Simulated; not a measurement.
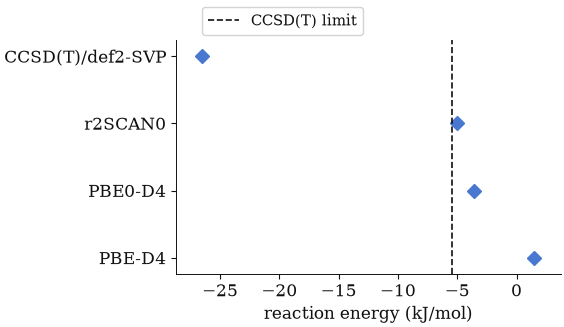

Electronic reaction energy of CH₄BFSe (B[Se]CF) + CH₆Si (C[SiH3]) → C₂H₇FSi (FCC[SiH3]) + BH₃Se (B[SeH]) (SMILES in brackets) at several levels (functionals in def2-TZVPP unless a basis is named), isolated molecules at PBE0-D4 triple-zeta geometries, minima by their frequencies, no zero-point or thermal terms. The line is frozen-core CCSD(T) at the basis limit (MP2 extrapolated from triple and quadruple zeta, plus CCSD(T) less MP2 in a smaller set). No dispersion term is added to r2SCAN0. The distance of CCSD(T)/def2-SVP to the limit includes basis error.

**What range do the values span, the line included?**

From −26.5 kJ/mol (CCSD(T)/def2-SVP) to 1.5 kJ/mol (PBE-D4).

**What do zero-point energy and temperature add?**

Zero-point change −2.2 kJ/mol; at 298.15 K and 1 bar the CCSD(T) limit plus thermal terms gives an enthalpy of reaction of −8.4 and a free energy of −8.9 kJ/mol (harmonic PBE0-D4 modes, ideal gas).

Known limits of this run: no scalar relativity up to krypton; outer-core shells are correlated without core-valence functions, which makes the correlated values less sure; one conformer of each flexible molecule.
